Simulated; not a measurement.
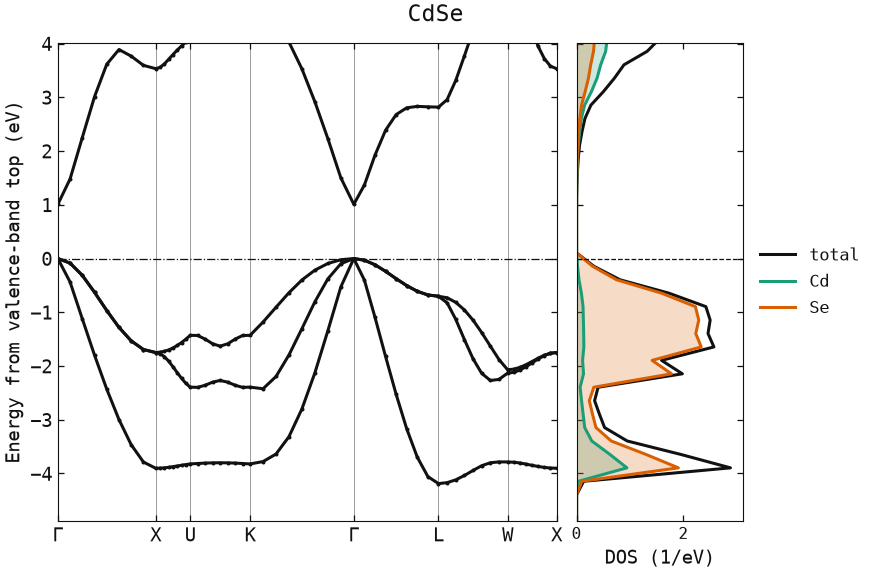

What does this figure show?

Band structure and density of states of CdSe, space group F-43m (No. 216), 2 atoms in the cell, a structure borrowed from another compound. Computed with an electronic-structure code: DFT with r2SCAN, PAW plane waves, no spin polarisation, 7×7×7 k mesh, 500 eV cutoff, Methfessel-Paxton smearing of 0.03 eV. Energies are counted from the top of the valence band. The path runs straight from each named point to the next. The partial curves are projected on Löwdin-orthogonalised atomic shells.

A semiconductor. The gap along this path is 1.01 eV and direct: both edges lie at Γ. Three bands meet at the valence-band top at Γ: it is triply degenerate (spin aside). The direct gaps are 3.52 eV at L, 1.01 eV at Γ and 5.28 eV at X. By projected weight, the top eV of the valence band is Se almost alone.

The structure was built from a prototype or by substitution, so it need not be a known phase.

Time and hardware: the run behind this (2 atoms in its input) took 15 s (wall time) on one thread (processor not recorded). The program was a development build.
